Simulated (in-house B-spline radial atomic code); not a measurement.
The neptunium ion Np⁸⁸⁺ in the configuration [He] 2s1 2p1 4f1 (open shells shared over both j by 2j + 1). Method: Dirac-Hartree-Fock, average of configuration, Fermi nucleus, basis-set limit; computed with an in-house B-spline radial code.

```
Z = 93
electrons = 5.0
configuration = [He] 2s1 2p1 4f1
hamiltonian = dirac
method = hf
spin_polarised = False
nucleus = fermi
rms_radius = 5.743554869145866
mass_number = 237
atomic_mass = 237.04817164
speed_of_light = 137.035999084
```

Wanted: the number of electrons inside radius r (solid) and the radial density 4πr²ρ (dashed).

The count levels off at 5 electrons. Half of them lie within 0.0362 bohr, 90 % within 0.191 bohr and 99 % within 0.320 bohr. The radial density has a minimum at 0.12 bohr, where the count stands at 4.1; this parts the shells that the density resolves.

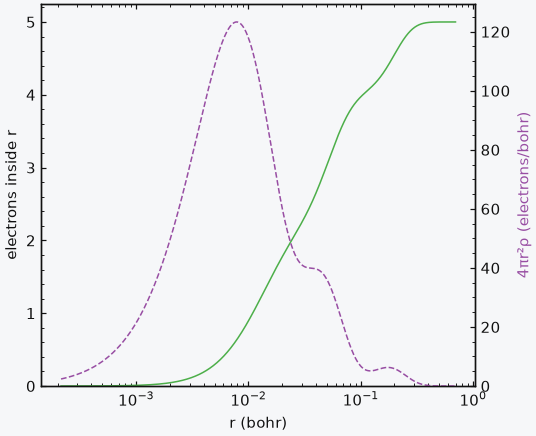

The calculation behind this needed 0.27 s of wall time on one thread (processor not recorded).
